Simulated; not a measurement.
**Run report: SiNH7ClF, molecular dynamics (part 3 of 3)**

SiNH7ClF; RKS B3LYP-D4/def2-mTZVP. It belongs to a series of runs on one base structure; here: dynamics from the highest image of the converged band.

Geometry of the input (Å):
```
Si -1.2016  0.6335  -0.3666
Cl 0.9978  -1.8555  -1.4672
H  -1.0344  0.9343  -1.7967
H  -1.9757  1.7013  0.3047
H  -1.7839  -0.6861  -0.0968
H  0.7168  -0.3356  0.9465
N  0.4477  0.7058  0.4230
H  1.0700  -1.8604  -0.0278
F  1.0229  -1.4989  1.2515
H  0.5507  1.4589  1.1001
H  1.1895  0.8027  -0.2706
```

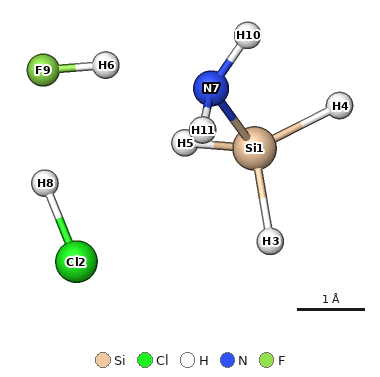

Fig. 1: The geometry at step 111 of the log (ball-and-stick view, seen at a tilt; atoms are numbered from 1 in the order of the input).

Trajectory as extended XYZ, continued:
```
11
Properties=species:S:1:pos:R:3:forces:R:3 step=22 time_fs=11.0 energy=-24725.59075 temperature=48.5
Si   -1.2037    0.6395   -0.3568   -0.5404  -0.6541   0.3837
Cl    1.0051   -1.8502   -1.4694    0.1026  -0.0120   0.0327
H    -1.0775    0.8138   -1.8152   -0.0017  -0.0182   0.0858
H    -2.0080    1.7630    0.2412    0.3221  -0.2926  -0.1411
H    -1.7511   -0.6988    0.0898    0.1156   0.7062  -0.3487
H     0.7431   -0.3774    0.9088   -0.0576  -0.0162   0.0344
N     0.4564    0.7002    0.3927    0.1818   0.0993  -0.1681
H     1.1235   -1.8443   -0.0424   -0.1489  -0.1497  -0.1256
F     1.0052   -1.5090    1.2617    0.0872   0.2550  -0.1068
H     0.5330    1.4067    1.1179    0.1298   0.1617   0.0289
H     1.1855    0.8690   -0.3117   -0.1906  -0.0795   0.3248
11
Properties=species:S:1:pos:R:3:forces:R:3 step=33 time_fs=16.5 energy=-24725.59629 temperature=53.3
Si   -1.2079    0.6370   -0.3497    0.5338   0.1327  -0.1908
Cl    1.0097   -1.8477   -1.4709    0.0797  -0.1117  -0.0578
H    -1.0980    0.7482   -1.8105    0.0172   0.0278  -0.0292
H    -1.9610    1.7668    0.2008   -0.0925   0.2466   0.1281
H    -1.7558   -0.6097    0.1028   -0.4158  -0.6073   0.1368
H     0.7921   -0.4074    0.9156   -0.3551  -0.2009   0.0475
N     0.4601    0.7061    0.3793   -0.3308  -0.2108   0.6944
H     1.1007   -1.8950   -0.0673   -0.1001  -0.0485  -0.2009
F     0.9972   -1.5090    1.2646    0.1296   0.3725   0.0207
H     0.5369    1.3854    1.1376    0.1811   0.1041  -0.3152
H     1.1885    0.8404   -0.3035    0.3527   0.2954  -0.2336
11
Properties=species:S:1:pos:R:3:forces:R:3 step=44 time_fs=22.0 energy=-24725.65534 temperature=103.9
Si   -1.2082    0.6345   -0.3434    0.2201  -0.1208   0.1946
Cl    1.0150   -1.8461   -1.4734    0.0111  -0.1846  -0.7657
H    -1.1143    0.6894   -1.8102    0.0108   0.0355  -0.0124
H    -1.9257    1.8169    0.1845   -0.0509  -0.0170  -0.0047
H    -1.8468   -0.6210    0.1305    0.0925   0.2329  -0.0844
H     0.7594   -0.4921    0.9395    0.0876  -0.1848   0.1690
N     0.4615    0.7086    0.3734    0.1944   0.1793  -0.2526
H     1.0519   -1.9625   -0.1360    0.0531  -0.0403   0.2070
F     0.9908   -1.5036    1.2681   -0.0380   0.1959   0.3480
H     0.5841    1.4084    1.0993   -0.1554   0.0962   0.0595
H     1.2198    0.8663   -0.3024   -0.4252  -0.1925   0.1418
11
Properties=species:S:1:pos:R:3:forces:R:3 step=56 time_fs=28.0 energy=-24725.63216 temperature=84.1
Si   -1.2057    0.6315   -0.3347    0.0493   0.3104   0.1741
Cl    1.0208   -1.8460   -1.4826   -0.0023  -0.2588  -0.6388
H    -1.1287    0.6371   -1.8099    0.0127   0.0446   0.0803
H    -1.9025    1.8614    0.1645    0.0298  -0.2864  -0.1193
H    -1.9257   -0.5864    0.1430    0.2590   0.2589  -0.0361
H     0.7325   -0.5839    0.9990    0.0548   0.9792  -0.2164
N     0.4616    0.7157    0.3668   -0.5519   0.3303  -0.0797
H     1.0130   -2.0478   -0.1668    0.0966   0.0482  -0.0305
F     0.9841   -1.4979    1.2791    0.1919  -1.2485   0.9669
H     0.5885    1.4503    1.0565   -0.1702   0.0341   0.0834
H     1.1962    0.8526   -0.3184    0.0304  -0.2119  -0.1840
11
Properties=species:S:1:pos:R:3:forces:R:3 step=67 time_fs=33.5 energy=-24725.63934 temperature=90.3
Si   -1.2023    0.6318   -0.3255    0.2343   0.4602  -0.4905
Cl    1.0262   -1.8482   -1.4967   -0.0091  -0.2718  -0.3951
H    -1.1363    0.6026   -1.7932    0.0716   0.0488  -0.0816
H    -1.8820    1.8434    0.1205   -0.2311   0.3762   0.1344
H    -1.9401   -0.5047    0.1541   -0.1971  -0.6748   0.3499
H     0.7480   -0.4963    1.0183    0.2691  -0.6715   0.0048
N     0.4524    0.7286    0.3594   -0.3839  -0.1169   0.3165
H     1.0054   -2.1093   -0.1862    0.0806   0.2443   0.0129
F     0.9794   -1.5054    1.3020   -0.1997   0.5578   0.2668
H     0.5491    1.4925    1.0275    0.2134  -0.0496  -0.2389
H     1.1646    0.7835   -0.3621    0.1519   0.0973   0.1208
11
Properties=species:S:1:pos:R:3:forces:R:3 step=78 time_fs=39.0 energy=-24725.68330 temperature=127.9
Si   -1.1984    0.6360   -0.3198   -0.9762  -0.0704   0.1146
Cl    1.0315   -1.8525   -1.5141    0.0202  -0.2455  -0.2781
H    -1.1269    0.5803   -1.7917   -0.0013  -0.0149   0.0185
H    -1.9074    1.8900    0.1000    0.1190  -0.2596  -0.0665
H    -1.9702   -0.5459    0.2332    0.4679   0.4745  -0.2354
H     0.8210   -0.5481    1.0408   -0.2274  -0.0884   0.1334
N     0.4367    0.7391    0.3553    0.3944  -0.2147  -0.2568
H     1.0206   -2.1080   -0.2086    0.0476   0.1415  -0.0702
F     0.9726   -1.5076    1.3300    0.1213  -0.0395   0.3071
H     0.5627    1.5403    0.9588    0.1996   0.1430   0.0739
H     1.1588    0.7335   -0.3707   -0.1650   0.1739   0.2595
11
Properties=species:S:1:pos:R:3:forces:R:3 step=89 time_fs=44.5 energy=-24725.70536 temperature=146.7
Si   -1.2027    0.6404   -0.3140   -0.3939   0.4093  -0.3036
Cl    1.0370   -1.8588   -1.5341    0.0374  -0.1425  -0.4984
H    -1.1178    0.5549   -1.7871   -0.0718  -0.0328   0.0568
H    -1.9135    1.8882    0.0691   -0.0080  -0.0640   0.0065
H    -1.9014   -0.5047    0.2692   -0.0947  -0.2257   0.0348
H     0.8333   -0.5742    1.0786   -0.3257   0.3015   0.1041
N     0.4266    0.7480    0.3512    0.6404   0.4351   0.4472
H     1.0501   -2.0679   -0.2376    0.0262  -0.0173   0.2407
F     0.9677   -1.5129    1.3636    0.1979  -0.3198   0.2663
H     0.6190    1.5943    0.8884   -0.2238  -0.2278   0.1059
H     1.1486    0.7244   -0.3517    0.2160  -0.1160  -0.4603
11
Properties=species:S:1:pos:R:3:forces:R:3 step=100 time_fs=50.0 energy=-24725.70834 temperature=149.5
Si   -1.2113    0.6482   -0.3109   -0.0172  -0.0643  -0.1713
Cl    1.0428   -1.8664   -1.5573    0.0651  -0.1693   0.2303
H    -1.1274    0.5208   -1.7722   -0.0659  -0.0139  -0.1003
H    -1.9255    1.8752    0.0423   -0.1947   0.2787   0.1285
H    -1.8480   -0.5113    0.3097   -0.2165  -0.2030   0.0304
H     0.7634   -0.5311    1.1383    0.1393  -0.8643   0.1347
N     0.4320    0.7621    0.3507    0.8056  -0.1221  -0.2427
H     1.0864   -2.0245   -0.2266   -0.0167   0.0718  -0.2738
F     0.9653   -1.5219    1.4010   -0.1768   1.0895  -0.2266
H     0.6326    1.6165    0.8591   -0.0395   0.0152   0.1579
H     1.1421    0.6934   -0.3908   -0.2829  -0.0183   0.3329
11
Properties=species:S:1:pos:R:3:forces:R:3 step=111 time_fs=55.5 energy=-24725.67237 temperature=118.8
Si   -1.2205    0.6558   -0.3090   -0.1420  -0.2313   0.5080
Cl    1.0491   -1.8752   -1.5795    0.0576  -0.0682  -0.1675
H    -1.1567    0.4837   -1.7761   -0.0627   0.0496   0.0676
H    -1.9755    1.9100    0.0429    0.1864  -0.3744  -0.0516
H    -1.8478   -0.5576    0.3486    0.1034   0.5787  -0.3523
H     0.7068   -0.6294    1.2229   -0.1306   1.3094  -0.3703
N     0.4484    0.7758    0.3492   -0.9226  -0.1689  -0.0267
H     1.1196   -1.9688   -0.2700    0.0039  -0.0850   0.1050
F     0.9618   -1.5206    1.4369    0.2723  -1.2126   0.3881
H     0.6335    1.6284    0.8638    0.1941   0.0455  -0.0523
H     1.1169    0.6565   -0.3975    0.4402   0.1574  -0.0481
11
Properties=species:S:1:pos:R:3:forces:R:3 step=122 time_fs=61.0 energy=-24725.67415 temperature=120.2
Si   -1.2303    0.6617   -0.3035    0.6639   0.2390  -0.2510
Cl    1.0559   -1.8847   -1.6028    0.0706  -0.0264   0.0410
H    -1.2009    0.4616   -1.7667    0.0401   0.1206   0.0213
H    -1.9891    1.8734    0.0384   -0.0242   0.2046   0.0941
H    -1.8395   -0.4901    0.3160   -0.3415  -0.4979   0.3034
H     0.6740   -0.5670    1.2418    0.5974  -0.9209   0.0132
N     0.4519    0.7860    0.3456   -0.3287  -0.0527   0.0035
H     1.1530   -1.9326   -0.2872   -0.0322  -0.1046   0.0537
F     0.9590   -1.5256    1.4755   -0.4374   1.2211  -0.3164
H     0.6757    1.6418    0.8552   -0.1067  -0.2087  -0.1058
H     1.1621    0.6606   -0.3769   -0.1012   0.0259   0.1430
11
Properties=species:S:1:pos:R:3:forces:R:3 step=133 time_fs=66.5 energy=-24725.67336 temperature=119.5
Si   -1.2344    0.6686   -0.2988    0.2852  -0.3285   0.3078
Cl    1.0633   -1.8945   -1.6256    0.1052  -0.0195   0.4424
H    -1.2356    0.4711   -1.7550    0.0816   0.0838  -0.1225
H    -2.0012    1.8774    0.0562    0.0627   0.1585   0.0688
H    -1.8989   -0.5058    0.3361    0.1460   0.1899  -0.0706
H     0.7590   -0.6283    1.2460   -0.2873   1.1865  -0.2625
N     0.4468    0.7934    0.3408   -0.0413  -0.2913  -0.2758
H     1.1765   -1.9287   -0.3004   -0.0773  -0.1466  -0.3669
F     0.9521   -1.5201    1.5113    0.2864  -0.9796   0.1611
H     0.6948    1.6341    0.8407   -0.2525   0.2559   0.2981
H     1.1974    0.6703   -0.3379   -0.3086  -0.1092  -0.1799
11
Properties=species:S:1:pos:R:3:forces:R:3 step=144 time_fs=72.0 energy=-24725.66943 temperature=116.2
Si   -1.2358    0.6732   -0.2919   -0.3303  -0.0202   0.2457
Cl    1.0714   -1.9043   -1.6464    0.0177   0.0421  -0.4091
H    -1.2470    0.5062   -1.7654    0.0869   0.0684   0.1370
H    -1.9906    1.9176    0.0906    0.3011  -0.2721  -0.0815
H    -1.9300   -0.4912    0.3480    0.2489   0.2726  -0.1700
H     0.8099   -0.5621    1.2259   -0.1303  -0.9620   0.3732
N     0.4400    0.7974    0.3343   -0.2296  -0.1111   0.4472
H     1.1827   -1.9668   -0.3570   -0.0132  -0.1603   0.5686
F     0.9470   -1.5178    1.5460   -0.0150   1.2610  -0.6214
H     0.6431    1.6444    0.8699   -0.0398  -0.2783  -0.2150
H     1.1684    0.6596   -0.3525    0.1037   0.1599  -0.2746
11
Properties=species:S:1:pos:R:3:forces:R:3 step=156 time_fs=78.0 energy=-24725.67086 temperature=117.4
Si   -1.2388    0.6785   -0.2822    0.4721   0.3548  -0.2037
Cl    1.0806   -1.9148   -1.6699    0.0890  -0.0808   0.7894
H    -1.2345    0.5629   -1.7495   -0.0003  -0.0422  -0.0884
H    -1.9108    1.9131    0.1141   -0.2597   0.3509   0.1062
H    -1.9161   -0.4367    0.3314   -0.3121  -0.5913   0.2292
H     0.8073   -0.6155    1.2659   -0.2931   1.0035  -0.3519
N     0.4287    0.7948    0.3308   -0.0083  -0.5291  -0.2779
H     1.1769   -2.0512   -0.3417   -0.0920   0.0285  -0.6254
F     0.9424   -1.5040    1.5768    0.2474  -0.8563   0.1080
H     0.5885    1.6319    0.8750    0.2698   0.1206  -0.0491
H     1.1275    0.7016   -0.4115   -0.1128   0.2414   0.3635
11
Properties=species:S:1:pos:R:3:forces:R:3 step=167 time_fs=83.5 energy=-24725.65226 temperature=101.5
Si   -1.2392    0.6864   -0.2743   -0.7438  -0.0340   0.2824
Cl    1.0897   -1.9249   -1.6873   -0.0211   0.0853  -0.5808
H    -1.2210    0.6056   -1.7483   -0.0548  -0.0720   0.0107
H    -1.8865    1.9675    0.1534   -0.0645  -0.2933  -0.0827
H    -1.9548   -0.4959    0.3511    0.3196   0.5271  -0.3403
H     0.7488   -0.5639    1.2612    0.2569  -0.9135   0.1432
N     0.4166    0.7837    0.3273    0.3908   0.0195   0.2874
H     1.1501   -2.1332   -0.4197    0.0184  -0.0764   0.7650
F     0.9404   -1.4938    1.6028   -0.2087   1.0825  -0.5419
H     0.5994    1.6294    0.8590   -0.0853  -0.0344   0.1836
H     1.1004    0.7931   -0.4194    0.1924  -0.2910  -0.1265
11
Properties=species:S:1:pos:R:3:forces:R:3 step=178 time_fs=89.0 energy=-24725.65522 temperature=103.8
Si   -1.2452    0.6949   -0.2647   -0.1468   0.5800  -0.3508
Cl    1.0987   -1.9348   -1.7062    0.0112  -0.2236   0.9046
H    -1.2233    0.6287   -1.7453   -0.0771  -0.0337   0.0852
H    -1.8912    1.9623    0.1764   -0.1309  -0.1658  -0.0378
H    -1.9347   -0.4588    0.3024   -0.1720  -0.2622   0.1155
H     0.7280   -0.6242    1.2519   -0.0365   0.9063  -0.4260
N     0.4132    0.7730    0.3270    0.5338   0.3896   0.1582
H     1.1235   -2.2172   -0.3961   -0.0075   0.2497  -0.7354
F     0.9371   -1.4755    1.6236    0.1512  -0.8491   0.1629
H     0.5949    1.6111    0.8832   -0.1100  -0.2760   0.0525
H     1.0979    0.8142   -0.4265   -0.0152  -0.3152   0.0713
11
Properties=species:S:1:pos:R:3:forces:R:3 step=189 time_fs=94.5 energy=-24725.66207 temperature=109.8
Si   -1.2533    0.7080   -0.2580   -0.0169  -0.2008  -0.2449
Cl    1.1078   -1.9459   -1.7207   -0.0065   0.1578  -0.6588
H    -1.2446    0.6430   -1.7270   -0.0005   0.0321  -0.1391
H    -1.9348    1.9212    0.1932   -0.1808   0.2877   0.1299
H    -1.9465   -0.4719    0.2734   -0.0529  -0.1352   0.1040
H     0.7315   -0.5802    1.1885    0.2696  -0.7509   0.4603
N     0.4186    0.7666    0.3296   -0.1850  -0.4761  -0.1023
H     1.0962   -2.2538   -0.4770    0.0111  -0.1242   0.8406
F     0.9341   -1.4614    1.6428   -0.2322   0.8812  -0.7274
H     0.5763    1.5528    0.9403    0.3456   0.2405   0.1160
H     1.1057    0.7543   -0.4215    0.0484   0.0879   0.2216
11
Properties=species:S:1:pos:R:3:forces:R:3 step=200 time_fs=100.0 energy=-24725.64181 temperature=92.4
Si   -1.2620    0.7199   -0.2536   -0.3861  -0.3574   0.1849
Cl    1.1168   -1.9566   -1.7369   -0.0372  -0.2215   0.8352
H    -1.2678    0.6659   -1.7347    0.0346   0.0775   0.0853
H    -2.0131    1.9293    0.2343    0.3046  -0.2799  -0.1017
H    -1.9696   -0.5138    0.2697    0.3316   0.5111  -0.1714
H     0.7817   -0.6231    1.1889   -0.3018   0.8979  -0.3311
N     0.4208    0.7555    0.3338   -0.3943   0.1633   0.4591
H     1.0727   -2.2941   -0.4455    0.0394   0.2510  -0.6657
F     0.9292   -1.4412    1.6549    0.2435  -0.9705   0.2328
H     0.6307    1.5076    0.9947    0.0325  -0.2144  -0.3354
H     1.1363    0.7112   -0.3771    0.1331   0.1428  -0.1922
```

Key numbers:

```tsv
quantity	value
outcome	finished
mean temperature over the second half	122 K
trajectory	200 steps, 100 fs
ensemble	nve
temperature in the input	100.0 K
time step	0.5 fs
potential energy (last step)	−24725.6421 eV
mean-field energy (last step)	−24725.3536 eV
largest force (length of the vector) (last step)	1.027 eV/Å
wall time	8.2 min (CPU time 16 min)
peak memory	0.21 GiB
```

Notes:

So short a trajectory is not equilibrated.

Hardware: 2 threads of Arm Neoverse V1. The host was shared with other jobs. The program was a development build.
